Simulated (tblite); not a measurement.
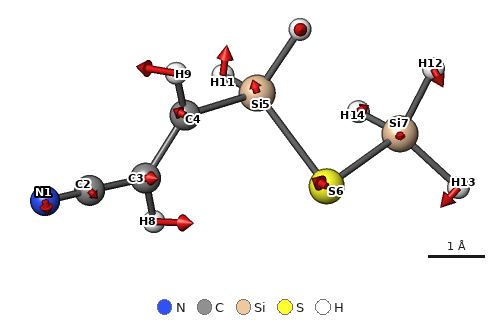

This is a relaxation of C₃H₇NSSi₂. The starting structure is drawn; red arrows show the displacements, at their true length. The two geometries are superimposed by the best rigid fit.

The picture is a ball-and-stick view, seen from a free direction.

Level of theory: GFN2-xTB geometry optimisation, gas phase in tblite 0.8.0. 

> Atoms of which element are displaced furthest, and by how much?

Hydrogen: up to 0.94 Å, against 0.40 Å for sulfur.

> What happened in the run?

An H atom moves most after the best rigid fit: 0.94 Å. Largest moves by element: H 0.94 Å, S 0.40 Å, C 0.31 Å, N 0.30 Å, Si 0.27 Å. Near-neighbour distances that change, for instance: C–Si 1.829 → 1.877 Å, H–Si 1.490 → 1.451 Å, C–C 1.438 → 1.408 Å, S–Si 2.121 → 2.149 Å. Bond angles that change, for instance: Si–S–Si 94.4° → 103.7°, S–Si–H 108.2° → 102.7°, H–Si–H 109.6° → 113.5°. Among other motions, groups turn about C–Si by about 45°. The energy falls by 20.7 kJ/mol in 130 geometry steps. Cost: 1.8 s on 1 thread of Arm Neoverse N1 (shared host).
